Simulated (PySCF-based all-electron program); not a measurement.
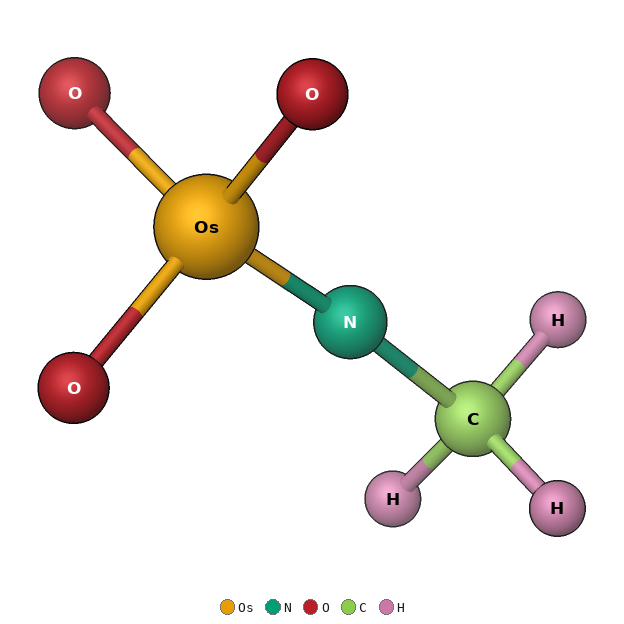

Simulated data, not a measurement (program: PySCF-based all-electron program).

A ball-and-stick model of a molecule.

The species is neutral and a spin singlet. Geometry: a fixed input geometry, not necessarily a minimum.

Q: What is the molecular formula?

A: CH3NO3Os, 9 atoms: 1 carbon, 3 hydrogen, 1 nitrogen, 3 oxygen and 1 osmium.

Q: Count the bonded pairs by element.

A: 3 O–Os, 3 C–H, 1 N–Os, 1 C–N. Sticks follow a distance rule.
